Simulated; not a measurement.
CH6BCl: molecular dynamics (part 1 of 5)

The run: molecular dynamics of CH6BCl. Method and program: RKS B3LYP/def2-SVP.

It belongs to a series of runs on one base structure; here: dynamics from the highest image of the converged band.

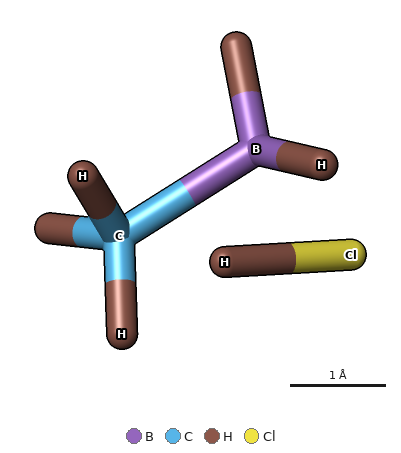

Figure 1. The input geometry (stick view, seen at a tilt). Bond lengths as drawn: B–C 1.71 Å, B–H 1.20 Å, Cl–H 1.54 Å and C–H 1.10 Å.

The input:
```yaml
crystal:
  periodic: [false, false, false]
  atoms:
    - { symbol: B, position_ang: [-0.030074, -0.282258, 0.258453] }
    - { symbol: C, position_ang: [-0.010886, 0.043003, 1.936313] }
    - { symbol: H, position_ang: [-0.957757, -0.042632, 2.488831] }
    - { symbol: H, position_ang: [0.825765, -0.320703, 2.552548] }
    - { symbol: H, position_ang: [0.172486, 1.118093, 1.762131] }
    - { symbol: H, position_ang: [1.05601, -0.144628, -0.230965] }
    - { symbol: H, position_ang: [-1.036525, 0.129788, -0.246615] }
    - { symbol: Cl, position_ang: [-0.306006, -2.420183, 0.317568] }
    - { symbol: H, position_ang: [-0.147014, -1.267281, 1.321334] }
basis:
  gaussian: { orbitals: def2-SVP }
hamiltonian:
  xc: b3lyp
md:
  timestep: 0.5
  n_steps: 200
  ensemble: nve
  temperature: 300.0
  initial_velocities: maxwell_boltzmann
  seed: 6495
```

Launch command:
```bash
dft run input.yaml --threads 1 --pin off --max-ram 2048MiB --backend cpu --events-out ev --progress --plain --runs-dir out
```

Log:
```
Engine: dft, aarch64-unknown-linux-gnu
Functional definition: B3LYP
  parameter a0 = 0.2
  parameter ax = 0.72
  parameter ac = 0.81
  exchange = (1 - a0 - ax)*slater_x + ax*b88_x + a0*exact_x
  correlation = (1 - ac)*vwn_rpa_c + ac*lyp_c
830 factors; integrals over basis functions are off by at most 3.5e-4 eV
mean field evaluation 1: about -14323.4447 eV, gradient 4.2e1 eV
mean field evaluation 2: about -14320.0848 eV, gradient 5.3e1 eV
mean field evaluation 4: about -14328.0022 eV, gradient 1.9e0 eV
mean field evaluation 8: about -14328.0304 eV, gradient 7.8e-2 eV
mean field -14328.03043097 eV, -526.5454064503 hartree, gradient 1.6e-5 eV, S^2 0.000000; 0 other end points of the search recorded, 0 dependent functions left out
the calculation of the forces begins
reference -14328.03065107 eV, -526.5454145389 hartree; 17, 17 occupied and 59, 59 virtual orbitals, 830 factors
md step     0: t =     0.00 fs  T =   300.0 K  F+E_penalty+E_count = -14328.03043097 eV  E_kin = 0.271446 eV  conserved = -14327.75898497 eV  (25 SCF iters)
these checks for a lower state are left out or cut short: starts, cluster_reference, orbital_swaps, neighbouring_geometries, increment
830 factors; integrals over basis functions are off by at most 3.5e-4 eV
mean field evaluation 16: about -14327.9970 eV, gradient 1.0e0 eV
mean field -14328.01850943 eV, -526.5449683417 hartree, gradient 1.7e-5 eV, S^2 0.000000; 0 other end points of the search recorded, 0 dependent functions left out
the calculation of the forces begins
reference -14328.01872921 eV, -526.5449764187 hartree; 17, 17 occupied and 59, 59 virtual orbitals, 830 factors
md step     1: t =     0.50 fs  T =   287.2 K  F+E_penalty+E_count = -14328.01850943 eV  E_kin = 0.259865 eV  conserved = -14327.75864440 eV  (28 SCF iters)
[... from here on the SCF iterations and repeated set-up lines of each step are left out, up to the last step ...]
md step     2: t =     1.00 fs  T =   252.8 K  F+E_penalty+E_count = -14327.98672573 eV  E_kin = 0.228711 eV  conserved = -14327.75801517 eV  (28 SCF iters)
md step     3: t =     1.50 fs  T =   207.0 K  F+E_penalty+E_count = -14327.94461017 eV  E_kin = 0.187316 eV  conserved = -14327.75729463 eV  (28 SCF iters)
md step     4: t =     2.00 fs  T =   162.1 K  F+E_penalty+E_count = -14327.90332301 eV  E_kin = 0.146657 eV  conserved = -14327.75666566 eV  (28 SCF iters)
md step     5: t =     2.50 fs  T =   128.7 K  F+E_penalty+E_count = -14327.87270774 eV  E_kin = 0.116436 eV  conserved = -14327.75627143 eV  (23 SCF iters)
md step     6: t =     3.00 fs  T =   113.6 K  F+E_penalty+E_count = -14327.85897775 eV  E_kin = 0.102788 eV  conserved = -14327.75618941 eV  (22 SCF iters)
md step     7: t =     3.50 fs  T =   118.3 K  F+E_penalty+E_count = -14327.86345603 eV  E_kin = 0.107040 eV  conserved = -14327.75641591 eV  (23 SCF iters)
md step     8: t =     4.00 fs  T =   138.9 K  F+E_penalty+E_count = -14327.88260070 eV  E_kin = 0.125724 eV  conserved = -14327.75687644 eV  (23 SCF iters)
md step     9: t =     4.50 fs  T =   167.7 K  F+E_penalty+E_count = -14327.90916719 eV  E_kin = 0.151712 eV  conserved = -14327.75745559 eV  (28 SCF iters)
md step    10: t =     5.00 fs  T =   194.5 K  F+E_penalty+E_count = -14327.93405831 eV  E_kin = 0.176032 eV  conserved = -14327.75802607 eV  (28 SCF iters)
md step    11: t =     5.50 fs  T =   210.0 K  F+E_penalty+E_count = -14327.94842477 eV  E_kin = 0.189969 eV  conserved = -14327.75845603 eV  (28 SCF iters)
md step    12: t =     6.00 fs  T =   206.9 K  F+E_penalty+E_count = -14327.94584391 eV  E_kin = 0.187237 eV  conserved = -14327.75860685 eV  (28 SCF iters)
md step    13: t =     6.50 fs  T =   183.6 K  F+E_penalty+E_count = -14327.92451937 eV  E_kin = 0.166164 eV  conserved = -14327.75835577 eV  (28 SCF iters)
md step    14: t =     7.00 fs  T =   145.2 K  F+E_penalty+E_count = -14327.88905453 eV  E_kin = 0.131375 eV  conserved = -14327.75767908 eV  (28 SCF iters)
md step    15: t =     7.50 fs  T =   103.6 K  F+E_penalty+E_count = -14327.85053869 eV  E_kin = 0.093777 eV  conserved = -14327.75676184 eV  (28 SCF iters)
md step    16: t =     8.00 fs  T =    74.5 K  F+E_penalty+E_count = -14327.82344161 eV  E_kin = 0.067435 eV  conserved = -14327.75600700 eV  (24 SCF iters)
md step    17: t =     8.50 fs  T =    70.3 K  F+E_penalty+E_count = -14327.81943099 eV  E_kin = 0.063607 eV  conserved = -14327.75582413 eV  (24 SCF iters)
md step    18: t =     9.00 fs  T =    93.9 K  F+E_penalty+E_count = -14327.84131160 eV  E_kin = 0.084994 eV  conserved = -14327.75631793 eV  (24 SCF iters)
md step    19: t =     9.50 fs  T =   137.4 K  F+E_penalty+E_count = -14327.88150271 eV  E_kin = 0.124305 eV  conserved = -14327.75719740 eV  (26 SCF iters)
md step    20: t =    10.00 fs  T =   186.0 K  F+E_penalty+E_count = -14327.92632583 eV  E_kin = 0.168316 eV  conserved = -14327.75800968 eV  (28 SCF iters)
md step    21: t =    10.50 fs  T =   225.9 K  F+E_penalty+E_count = -14327.96280124 eV  E_kin = 0.204358 eV  conserved = -14327.75844329 eV  (28 SCF iters)
md step    22: t =    11.00 fs  T =   248.8 K  F+E_penalty+E_count = -14327.98355762 eV  E_kin = 0.225121 eV  conserved = -14327.75843618 eV  (28 SCF iters)
md step    23: t =    11.50 fs  T =   254.2 K  F+E_penalty+E_count = -14327.98807401 eV  E_kin = 0.229975 eV  conserved = -14327.75809928 eV  (28 SCF iters)
md step    24: t =    12.00 fs  T =   247.1 K  F+E_penalty+E_count = -14327.98118222 eV  E_kin = 0.223581 eV  conserved = -14327.75760086 eV  (28 SCF iters)
md step    25: t =    12.50 fs  T =   235.9 K  F+E_penalty+E_count = -14327.97051730 eV  E_kin = 0.213423 eV  conserved = -14327.75709423 eV  (28 SCF iters)
md step    26: t =    13.00 fs  T =   229.2 K  F+E_penalty+E_count = -14327.96407335 eV  E_kin = 0.207383 eV  conserved = -14327.75669058 eV  (28 SCF iters)
md step    27: t =    13.50 fs  T =   234.2 K  F+E_penalty+E_count = -14327.96836503 eV  E_kin = 0.211910 eV  conserved = -14327.75645460 eV  (28 SCF iters)
md step    28: t =    14.00 fs  T =   255.2 K  F+E_penalty+E_count = -14327.98731280 eV  E_kin = 0.230900 eV  conserved = -14327.75641323 eV  (28 SCF iters)
md step    29: t =    14.50 fs  T =   293.1 K  F+E_penalty+E_count = -14328.02174725 eV  E_kin = 0.265176 eV  conserved = -14327.75657149 eV  (28 SCF iters)
md step    30: t =    15.00 fs  T =   345.3 K  F+E_penalty+E_count = -14328.06931414 eV  E_kin = 0.312391 eV  conserved = -14327.75692269 eV  (28 SCF iters)
md step    31: t =    15.50 fs  T =   405.8 K  F+E_penalty+E_count = -14328.12464693 eV  E_kin = 0.367210 eV  conserved = -14327.75743714 eV  (28 SCF iters)
md step    32: t =    16.00 fs  T =   466.3 K  F+E_penalty+E_count = -14328.17996463 eV  E_kin = 0.421932 eV  conserved = -14327.75803220 eV  (28 SCF iters)
md step    33: t =    16.50 fs  T =   517.2 K  F+E_penalty+E_count = -14328.22650492 eV  E_kin = 0.467959 eV  conserved = -14327.75854639 eV  (28 SCF iters)
md step    34: t =    17.00 fs  T =   550.8 K  F+E_penalty+E_count = -14328.25709102 eV  E_kin = 0.498331 eV  conserved = -14327.75876001 eV  (28 SCF iters)
md step    35: t =    17.50 fs  T =   564.7 K  F+E_penalty+E_count = -14328.26943151 eV  E_kin = 0.510939 eV  conserved = -14327.75849239 eV  (28 SCF iters)
md step    36: t =    18.00 fs  T =   564.6 K  F+E_penalty+E_count = -14328.26862232 eV  E_kin = 0.510861 eV  conserved = -14327.75776135 eV  (28 SCF iters)
md step    37: t =    18.50 fs  T =   563.3 K  F+E_penalty+E_count = -14328.26654479 eV  E_kin = 0.509659 eV  conserved = -14327.75688562 eV  (28 SCF iters)
md step    38: t =    19.00 fs  T =   575.3 K  F+E_penalty+E_count = -14328.27687210 eV  E_kin = 0.520512 eV  conserved = -14327.75635996 eV  (24 SCF iters)
md step    39: t =    19.50 fs  T =   609.2 K  F+E_penalty+E_count = -14328.30770824 eV  E_kin = 0.551199 eV  conserved = -14327.75650897 eV  (28 SCF iters)
md step    40: t =    20.00 fs  T =   662.7 K  F+E_penalty+E_count = -14328.35685113 eV  E_kin = 0.599622 eV  conserved = -14327.75722947 eV  (28 SCF iters)
md step    41: t =    20.50 fs  T =   724.1 K  F+E_penalty+E_count = -14328.41330554 eV  E_kin = 0.655211 eV  conserved = -14327.75809422 eV  (28 SCF iters)
md step    42: t =    21.00 fs  T =   779.1 K  F+E_penalty+E_count = -14328.46361270 eV  E_kin = 0.704931 eV  conserved = -14327.75868127 eV  (27 SCF iters)
md step    43: t =    21.50 fs  T =   817.3 K  F+E_penalty+E_count = -14328.49830102 eV  E_kin = 0.739504 eV  conserved = -14327.75879727 eV  (28 SCF iters)
md step    44: t =    22.00 fs  T =   836.1 K  F+E_penalty+E_count = -14328.51505239 eV  E_kin = 0.756565 eV  conserved = -14327.75848744 eV  (28 SCF iters)
md step    45: t =    22.50 fs  T =   840.3 K  F+E_penalty+E_count = -14328.51822819 eV  E_kin = 0.760293 eV  conserved = -14327.75793499 eV  (28 SCF iters)
md step    46: t =    23.00 fs  T =   838.6 K  F+E_penalty+E_count = -14328.51614147 eV  E_kin = 0.758782 eV  conserved = -14327.75735935 eV  (28 SCF iters)
md step    47: t =    23.50 fs  T =   840.7 K  F+E_penalty+E_count = -14328.51765736 eV  E_kin = 0.760718 eV  conserved = -14327.75693942 eV  (28 SCF iters)
md step    48: t =    24.00 fs  T =   853.9 K  F+E_penalty+E_count = -14328.52937148 eV  E_kin = 0.772609 eV  conserved = -14327.75676221 eV  (28 SCF iters)
md step    49: t =    24.50 fs  T =   881.2 K  F+E_penalty+E_count = -14328.55416520 eV  E_kin = 0.797348 eV  conserved = -14327.75681677 eV  (28 SCF iters)
md step    50: t =    25.00 fs  T =   922.0 K  F+E_penalty+E_count = -14328.59127115 eV  E_kin = 0.834240 eV  conserved = -14327.75703091 eV  (28 SCF iters)
md step    51: t =    25.50 fs  T =   972.6 K  F+E_penalty+E_count = -14328.63732510 eV  E_kin = 0.880001 eV  conserved = -14327.75732393 eV  (28 SCF iters)
md step    52: t =    26.00 fs  T =  1027.8 K  F+E_penalty+E_count = -14328.68762488 eV  E_kin = 0.929985 eV  conserved = -14327.75763950 eV  (28 SCF iters)
md step    53: t =    26.50 fs  T =  1082.2 K  F+E_penalty+E_count = -14328.73709994 eV  E_kin = 0.979160 eV  conserved = -14327.75793980 eV  (28 SCF iters)
md step    54: t =    27.00 fs  T =  1130.5 K  F+E_penalty+E_count = -14328.78103761 eV  E_kin = 1.022862 eV  conserved = -14327.75817550 eV  (28 SCF iters)
md step    55: t =    27.50 fs  T =  1169.0 K  F+E_penalty+E_count = -14328.81596034 eV  E_kin = 1.057696 eV  conserved = -14327.75826405 eV  (28 SCF iters)
md step    56: t =    28.00 fs  T =  1196.7 K  F+E_penalty+E_count = -14328.84090754 eV  E_kin = 1.082793 eV  conserved = -14327.75811451 eV  (24 SCF iters)
md step    57: t =    28.50 fs  T =  1216.8 K  F+E_penalty+E_count = -14328.85869153 eV  E_kin = 1.100980 eV  conserved = -14327.75771186 eV  (28 SCF iters)
md step    58: t =    29.00 fs  T =  1236.4 K  F+E_penalty+E_count = -14328.87589707 eV  E_kin = 1.118694 eV  conserved = -14327.75720299 eV  (28 SCF iters)
md step    59: t =    29.50 fs  T =  1263.9 K  F+E_penalty+E_count = -14328.90049137 eV  E_kin = 1.143625 eV  conserved = -14327.75686664 eV  (28 SCF iters)
md step    60: t =    30.00 fs  T =  1304.9 K  F+E_penalty+E_count = -14328.93762780 eV  E_kin = 1.180700 eV  conserved = -14327.75692786 eV  (28 SCF iters)
md step    61: t =    30.50 fs  T =  1358.2 K  F+E_penalty+E_count = -14328.98634470 eV  E_kin = 1.228969 eV  conserved = -14327.75737614 eV  (28 SCF iters)
md step    62: t =    31.00 fs  T =  1416.6 K  F+E_penalty+E_count = -14329.03971634 eV  E_kin = 1.281734 eV  conserved = -14327.75798282 eV  (27 SCF iters)
md step    63: t =    31.50 fs  T =  1469.6 K  F+E_penalty+E_count = -14329.08823556 eV  E_kin = 1.329756 eV  conserved = -14327.75847954 eV  (27 SCF iters)
md step    64: t =    32.00 fs  T =  1508.8 K  F+E_penalty+E_count = -14329.12392305 eV  E_kin = 1.365225 eV  conserved = -14327.75869806 eV  (27 SCF iters)
md step    65: t =    32.50 fs  T =  1530.1 K  F+E_penalty+E_count = -14329.14303991 eV  E_kin = 1.384442 eV  conserved = -14327.75859784 eV  (28 SCF iters)
md step    66: t =    33.00 fs  T =  1534.7 K  F+E_penalty+E_count = -14329.14683231 eV  E_kin = 1.388588 eV  conserved = -14327.75824415 eV  (28 SCF iters)
md step    67: t =    33.50 fs  T =  1528.3 K  F+E_penalty+E_count = -14329.14057293 eV  E_kin = 1.382796 eV  conserved = -14327.75777685 eV  (28 SCF iters)
md step    68: t =    34.00 fs  T =  1518.6 K  F+E_penalty+E_count = -14329.13142171 eV  E_kin = 1.374066 eV  conserved = -14327.75735525 eV  (28 SCF iters)
md step    69: t =    34.50 fs  T =  1512.9 K  F+E_penalty+E_count = -14329.12597307 eV  E_kin = 1.368883 eV  conserved = -14327.75708962 eV  (28 SCF iters)
md step    70: t =    35.00 fs  T =  1515.8 K  F+E_penalty+E_count = -14329.12851072 eV  E_kin = 1.371504 eV  conserved = -14327.75700686 eV  (28 SCF iters)
md step    71: t =    35.50 fs  T =  1528.9 K  F+E_penalty+E_count = -14329.14049004 eV  E_kin = 1.383415 eV  conserved = -14327.75707523 eV  (28 SCF iters)
md step    72: t =    36.00 fs  T =  1551.3 K  F+E_penalty+E_count = -14329.16093716 eV  E_kin = 1.403685 eV  conserved = -14327.75725211 eV  (28 SCF iters)
md step    73: t =    36.50 fs  T =  1579.9 K  F+E_penalty+E_count = -14329.18707624 eV  E_kin = 1.429563 eV  conserved = -14327.75751305 eV  (28 SCF iters)
md step    74: t =    37.00 fs  T =  1610.2 K  F+E_penalty+E_count = -14329.21477776 eV  E_kin = 1.456940 eV  conserved = -14327.75783808 eV  (25 SCF iters)
md step    75: t =    37.50 fs  T =  1636.6 K  F+E_penalty+E_count = -14329.23898980 eV  E_kin = 1.480812 eV  conserved = -14327.75817739 eV  (27 SCF iters)
md step    76: t =    38.00 fs  T =  1653.6 K  F+E_penalty+E_count = -14329.25462068 eV  E_kin = 1.496193 eV  conserved = -14327.75842795 eV  (28 SCF iters)
md step    77: t =    38.50 fs  T =  1657.5 K  F+E_penalty+E_count = -14329.25817498 eV  E_kin = 1.499725 eV  conserved = -14327.75845009 eV  (28 SCF iters)
md step    78: t =    39.00 fs  T =  1648.6 K  F+E_penalty+E_count = -14329.24983302 eV  E_kin = 1.491692 eV  conserved = -14327.75814077 eV  (28 SCF iters)
md step    79: t =    39.50 fs  T =  1632.7 K  F+E_penalty+E_count = -14329.23484711 eV  E_kin = 1.477307 eV  conserved = -14327.75754050 eV  (28 SCF iters)
md step    80: t =    40.00 fs  T =  1620.0 K  F+E_penalty+E_count = -14329.22272530 eV  E_kin = 1.465839 eV  conserved = -14327.75688666 eV  (28 SCF iters)
md step    81: t =    40.50 fs  T =  1621.3 K  F+E_penalty+E_count = -14329.22354317 eV  E_kin = 1.467025 eV  conserved = -14327.75651834 eV  (28 SCF iters)
md step    82: t =    41.00 fs  T =  1642.6 K  F+E_penalty+E_count = -14329.24288189 eV  E_kin = 1.486226 eV  conserved = -14327.75665633 eV  (28 SCF iters)
md step    83: t =    41.50 fs  T =  1681.4 K  F+E_penalty+E_count = -14329.27857940 eV  E_kin = 1.521336 eV  conserved = -14327.75724333 eV  (28 SCF iters)
md step    84: t =    42.00 fs  T =  1728.1 K  F+E_penalty+E_count = -14329.32159384 eV  E_kin = 1.563607 eV  conserved = -14327.75798718 eV  (28 SCF iters)
md step    85: t =    42.50 fs  T =  1770.3 K  F+E_penalty+E_count = -14329.36039094 eV  E_kin = 1.601845 eV  conserved = -14327.75854576 eV  (28 SCF iters)
md step    86: t =    43.00 fs  T =  1798.7 K  F+E_penalty+E_count = -14329.38616823 eV  E_kin = 1.627470 eV  conserved = -14327.75869802 eV  (28 SCF iters)
md step    87: t =    43.50 fs  T =  1810.2 K  F+E_penalty+E_count = -14329.39630045 eV  E_kin = 1.637874 eV  conserved = -14327.75842607 eV  (28 SCF iters)
md step    88: t =    44.00 fs  T =  1809.0 K  F+E_penalty+E_count = -14329.39468603 eV  E_kin = 1.636784 eV  conserved = -14327.75790192 eV  (29 SCF iters)
md step    89: t =    44.50 fs  T =  1803.5 K  F+E_penalty+E_count = -14329.38918366 eV  E_kin = 1.631799 eV  conserved = -14327.75738449 eV  (29 SCF iters)
md step    90: t =    45.00 fs  T =  1802.2 K  F+E_penalty+E_count = -14329.38770479 eV  E_kin = 1.630632 eV  conserved = -14327.75707249 eV  (29 SCF iters)
md step    91: t =    45.50 fs  T =  1810.5 K  F+E_penalty+E_count = -14329.39514960 eV  E_kin = 1.638137 eV  conserved = -14327.75701210 eV  (29 SCF iters)
md step    92: t =    46.00 fs  T =  1829.6 K  F+E_penalty+E_count = -14329.41257340 eV  E_kin = 1.655451 eV  conserved = -14327.75712275 eV  (25 SCF iters)
md step    93: t =    46.50 fs  T =  1857.8 K  F+E_penalty+E_count = -14329.43827065 eV  E_kin = 1.680971 eV  conserved = -14327.75729949 eV  (28 SCF iters)
md step    94: t =    47.00 fs  T =  1891.9 K  F+E_penalty+E_count = -14329.46933864 eV  E_kin = 1.711854 eV  conserved = -14327.75748455 eV  (27 SCF iters)
md step    95: t =    47.50 fs  T =  1928.5 K  F+E_penalty+E_count = -14329.50258921 eV  E_kin = 1.744908 eV  conserved = -14327.75768160 eV  (28 SCF iters)
md step    96: t =    48.00 fs  T =  1963.7 K  F+E_penalty+E_count = -14329.53465174 eV  E_kin = 1.776750 eV  conserved = -14327.75790173 eV  (28 SCF iters)
md step    97: t =    48.50 fs  T =  1993.6 K  F+E_penalty+E_count = -14329.56193226 eV  E_kin = 1.803815 eV  conserved = -14327.75811768 eV  (28 SCF iters)
md step    98: t =    49.00 fs  T =  2014.6 K  F+E_penalty+E_count = -14329.58110580 eV  E_kin = 1.822857 eV  conserved = -14327.75824856 eV  (28 SCF iters)
md step    99: t =    49.50 fs  T =  2024.9 K  F+E_penalty+E_count = -14329.59032680 eV  E_kin = 1.832128 eV  conserved = -14327.75819911 eV  (28 SCF iters)
md step   100: t =    50.00 fs  T =  2025.4 K  F+E_penalty+E_count = -14329.59056732 eV  E_kin = 1.832630 eV  conserved = -14327.75793764 eV  (28 SCF iters)
md step   101: t =    50.50 fs  T =  2020.7 K  F+E_penalty+E_count = -14329.58594165 eV  E_kin = 1.828379 eV  conserved = -14327.75756223 eV  (28 SCF iters)
md step   102: t =    51.00 fs  T =  2016.8 K  F+E_penalty+E_count = -14329.58212155 eV  E_kin = 1.824842 eV  conserved = -14327.75727906 eV  (28 SCF iters)
md step   103: t =    51.50 fs  T =  2018.0 K  F+E_penalty+E_count = -14329.58324111 eV  E_kin = 1.825966 eV  conserved = -14327.75727480 eV  (28 SCF iters)
md step   104: t =    52.00 fs  T =  2024.3 K  F+E_penalty+E_count = -14329.58917776 eV  E_kin = 1.831602 eV  conserved = -14327.75757561 eV  (28 SCF iters)
md step   105: t =    52.50 fs  T =  2030.5 K  F+E_penalty+E_count = -14329.59522834 eV  E_kin = 1.837207 eV  conserved = -14327.75802096 eV  (28 SCF iters)
md step   106: t =    53.00 fs  T =  2029.3 K  F+E_penalty+E_count = -14329.59454641 eV  E_kin = 1.836179 eV  conserved = -14327.75836721 eV  (28 SCF iters)
md step   107: t =    53.50 fs  T =  2015.2 K  F+E_penalty+E_count = -14329.58183983 eV  E_kin = 1.823417 eV  conserved = -14327.75842242 eV  (28 SCF iters)
md step   108: t =    54.00 fs  T =  1987.3 K  F+E_penalty+E_count = -14329.55626372 eV  E_kin = 1.798113 eV  conserved = -14327.75815100 eV  (29 SCF iters)
md step   109: t =    54.50 fs  T =  1949.9 K  F+E_penalty+E_count = -14329.52196185 eV  E_kin = 1.764269 eV  conserved = -14327.75769239 eV  (29 SCF iters)
md step   110: t =    55.00 fs  T =  1910.5 K  F+E_penalty+E_count = -14329.48592209 eV  E_kin = 1.728633 eV  conserved = -14327.75728869 eV  (25 SCF iters)
md step   111: t =    55.50 fs  T =  1875.7 K  F+E_penalty+E_count = -14329.45434240 eV  E_kin = 1.697216 eV  conserved = -14327.75712663 eV  (29 SCF iters)
md step   112: t =    56.00 fs  T =  1848.6 K  F+E_penalty+E_count = -14329.42985023 eV  E_kin = 1.672643 eV  conserved = -14327.75720763 eV  (29 SCF iters)
```

Time and hardware: the B3LYP/def2-SVP dynamics run behind this (9 atoms in its input) took 6.4 min of wall time on one thread of Arm Neoverse V2, with a peak memory of 0.15 GiB. The host was shared with other jobs. The program was a development build.
